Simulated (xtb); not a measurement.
**GFN0-xTB run of C2H4FGaS (SMILES FC[CH]1[S][GaH]1)**

Aim: the vertical singlet–triplet gap of C2H4FGaS at GFN0-xTB, from 2 runs. 

Program for the calculation: xtb 6.7.1.

16 further runs of the same task are left out: 16 set aside as unsound or not needed.

### Step 1. The molecule

C2H4FGaS has 9 atoms, charge 0, and is taken as a singlet. SMILES: `FC[CH]1[S][GaH]1`. The shape comes from GFN2-xTB, which is rough for such elements, and wasn't checked as a minimum. This is one conformer, not always the lowest.

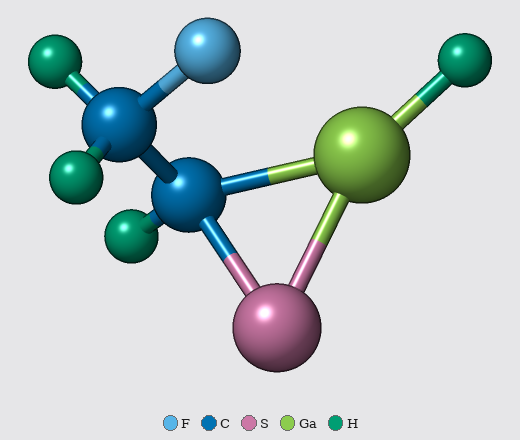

The structure, seen from a chosen angle (fluorine blue, carbon blue, sulfur pink, gallium green, hydrogen teal).

### Step 2. Energy and gradient at GFN0-xTB

Contents of coord:

```
$coord
      1.678133490451      1.919319235737      1.351456535287  f
     -0.198534626653      0.097717737904      2.071347702464  c
     -1.327702677901     -0.811089349951     -0.364868320143  c
      1.095776590625     -3.208282528083     -1.964880532602  s
      0.914381779923      0.783121403306     -2.990208133302  ga
     -1.564995587370      1.125142934602      3.228842748319  h
      0.816323891316     -1.311280957878      3.191766321754  h
     -3.097128837433     -1.812171764471     -0.106561656168  h
      1.683745977042      3.217523288833     -4.416894665610  h
$end
```

Started as:

```bash
$ xtb --grad --gfn 0 -- coord > out.txt
```

The program printed:

```text
* xtb version 6.7.1
[...]
          :  # basis functions                  40          :
[...]
          :  # electrons                        28          :
[...]
 Zeroth order Hamiltonian       ...        0 min,  0.000 sec ( 11.855%)
[...]
         ::                     SUMMARY                     ::
         :::::::::::::::::::::::::::::::::::::::::::::::::::::
         :: total energy             -14.795020539918 Eh    ::
         :: gradient norm              0.034755304040 Eh/a0 ::
         :: HOMO-LUMO gap              3.516570730729 eV    ::
         ::.................................................::
         :: H0 energy                -14.818823785126 Eh    ::
         :: repulsion energy           0.092757992136 Eh    ::
         :: electrostat energy        -0.053613955167 Eh    ::
         :: -> Gsolv                   0.000000000000 Eh    ::
         ::    -> Gsasa                0.000000000000 Eh    ::
         ::    -> Gshift               0.000000000000 Eh    ::
         :: dispersion energy         -0.002447357636 Eh    ::
         :: short-range corr.         -0.012893434124 Eh    ::
         :: add. restraining           0.000000000000 Eh    ::
         :: total charge              -0.000000000000 e     ::
         :::::::::::::::::::::::::::::::::::::::::::::::::::::
[...]
        14        2.0000           -0.3925405             -10.6816 (HOMO)
        15                         -0.2633089              -7.1650 (LUMO)
[...]
     #   Z          covCN         q      C6AA      α(0)
     1   9 f        1.052    -0.243    11.731     3.944
     2   6 c        3.726     0.033    22.497     6.852
     3   6 c        3.691    -0.218    27.957     7.653
     4  16 s        1.809    -0.149   144.675    20.280
     5  31 ga       3.009     0.493   240.794    33.981
     6   1 h        0.924     0.037     2.486     2.466
     7   1 h        0.924     0.047     2.352     2.398
     8   1 h        0.925     0.076     2.017     2.221
     9   1 h        0.906    -0.079     4.872     3.453
[...]
     #   Z sym  total        # sym  WBO       # sym  WBO       # sym  WBO
 ---------------------------------------------------------------------------
     1   9 f    1.228 --     2 c    0.855     5 ga   0.288
     2   6 c    3.865 --     3 c    1.058     7 h    0.972     6 h    0.970
                             1 f    0.855
     3   6 c    3.600 --     2 c    1.058     8 h    0.981     4 s    0.974
                             5 ga   0.550
     4  16 s    1.784 --     3 c    0.974     5 ga   0.730
     5  31 ga   2.439 --     9 h    0.866     4 s    0.730     3 c    0.550
                             1 f    0.288
     6   1 h    1.003 --     2 c    0.970
     7   1 h    1.006 --     2 c    0.972
     8   1 h    0.998 --     3 c    0.981
     9   1 h    0.913 --     5 ga   0.866
 ---------------------------------------------------------------------------
[...]
          | TOTAL ENERGY              -14.795020539918 Eh   |
          | GRADIENT NORM               0.034755304040 Eh/α |
          | HOMO-LUMO GAP               3.516570730729 eV   |
           -------------------------------------------------
[...]
```

Standard error:

```text
normal termination of xtb
```

Wall time 0.044 s (1 thread of Intel Xeon Platinum 8488C (Sapphire Rapids), shared host).

### Step 3. The triplet at the same level

Contents of in.coord:

```
$coord angs
     0.8880300     1.0156600     0.7151600  F
    -0.1050600     0.0517100     1.0961100  C
    -0.7025900    -0.4292100    -0.1930800  C
     0.5798600    -1.6977500    -1.0397700  S
     0.4838700     0.4144100    -1.5823500  Ga
    -0.8281600     0.5954000     1.7086300  H
     0.4319800    -0.6939000     1.6890100  H
    -1.6389300    -0.9589600    -0.0563900  H
     0.8910000     1.7026400    -2.3373200  H
$end
```

Started as:

```bash
$ xtb --grad --gfn0 --chrg 0 -u 2 -- in.coord > xtb.out
```

The program printed:

```text
* xtb version 6.7.1
[...]
[WARNING] Please study the warnings concerning your input carefully
-1- prog_main_parseArguments: The use of '--gfn0' is discouraged, please use '--gfn 0' next time
########################################################################
[...]
          :  # basis functions                  40          :
[...]
          :  # electrons                        28          :
[...]
 Zeroth order Hamiltonian       ...        0 min,  0.000 sec (  8.851%)
[...]
         ::                     SUMMARY                     ::
         :::::::::::::::::::::::::::::::::::::::::::::::::::::
         :: total energy             -14.665788963365 Eh    ::
         :: gradient norm              0.082051046688 Eh/a0 ::
         :: HOMO-LUMO gap              0.622049353363 eV    ::
         ::.................................................::
         :: H0 energy                -14.689592208576 Eh    ::
         :: repulsion energy           0.092757992138 Eh    ::
         :: electrostat energy        -0.053613955167 Eh    ::
         :: -> Gsolv                   0.000000000000 Eh    ::
         ::    -> Gsasa                0.000000000000 Eh    ::
         ::    -> Gshift               0.000000000000 Eh    ::
         :: dispersion energy         -0.002447357636 Eh    ::
         :: short-range corr.         -0.012893434124 Eh    ::
         :: add. restraining           0.000000000000 Eh    ::
         :: total charge               0.000000000000 e     ::
         :::::::::::::::::::::::::::::::::::::::::::::::::::::
[...]
        15        1.0000           -0.2633089              -7.1650 (HOMO)
        16        0.0000           -0.2404490              -6.5430 (LUMO)
[...]
     #   Z          covCN         q      C6AA      α(0)
     1   9 F        1.052    -0.243    11.731     3.944
     2   6 C        3.726     0.033    22.497     6.852
     3   6 C        3.691    -0.218    27.957     7.653
     4  16 S        1.809    -0.149   144.675    20.280
     5  31 Ga       3.009     0.493   240.794    33.981
     6   1 H        0.924     0.037     2.486     2.466
     7   1 H        0.924     0.047     2.352     2.398
     8   1 H        0.925     0.076     2.017     2.221
     9   1 H        0.906    -0.079     4.872     3.453
[...]
     #   Z sym  total        # sym  WBO       # sym  WBO       # sym  WBO
 ---------------------------------------------------------------------------
     1   9 F    1.211 --     2 C    0.839     5 Ga   0.277
     2   6 C    3.872 --     3 C    1.068     6 H    0.969     7 H    0.961
                             1 F    0.839
     3   6 C    3.633 --     4 S    1.078     2 C    1.068     8 H    0.976
                             5 Ga   0.445
     4  16 S    1.915 --     3 C    1.078     5 Ga   0.714
     5  31 Ga   2.276 --     9 H    0.816     4 S    0.714     3 C    0.445
                             1 F    0.277
     6   1 H    1.003 --     2 C    0.969
     7   1 H    1.006 --     2 C    0.961
     8   1 H    1.000 --     3 C    0.976
     9   1 H    0.899 --     5 Ga   0.816
 ---------------------------------------------------------------------------
[...]
          | TOTAL ENERGY              -14.665788963365 Eh   |
          | GRADIENT NORM               0.082051046688 Eh/α |
          | HOMO-LUMO GAP               0.622049353363 eV   |
           -------------------------------------------------
[...]
```

Standard error:

```text
normal termination of xtb
```

It took 0.039 s on 1 thread of Intel Xeon Platinum 8488C (Sapphire Rapids), shared host.

### Step 4. Results

At GFN0-xTB:

| quantity | value |
| --- | --- |
| singlet: total energy | -14.79502 Eh |
| singlet: dipole moment | 4.65 D |
| singlet: HOMO energy | -10.68 eV |
| singlet: LUMO energy | -7.17 eV |
| singlet: HOMO–LUMO gap | 3.52 eV |
| singlet: dispersion energy | -6.43 kJ/mol |
| singlet: largest force on an atom | 1.339 eV/Å |
| singlet: mean polarisability (D4 model) | 83.2 bohr³ |
| triplet: total energy | -14.66579 Eh |
| triplet: dipole moment | 4.07 D |
| triplet: HOMO energy (partly filled) | -7.17 eV |
| triplet: LUMO energy | -6.54 eV |
| triplet: dispersion energy | -6.43 kJ/mol |
| triplet: largest force on an atom | 2.935 eV/Å |
| triplet: mean polarisability (D4 model) | 83.2 bohr³ |
| vertical energy of the triplet above the singlet | 3.517 eV |

**Reading.** The method runs without spin polarisation, so open shells lack the exchange term that lowers high spin: such gaps come out too high and can have the wrong sign. The largest force (singlet) is 1.34 eV/Å: the shape isn't a stationary point for this species at this level. At this shape the triplet lies 3.52 eV (339 kJ/mol) above the singlet.
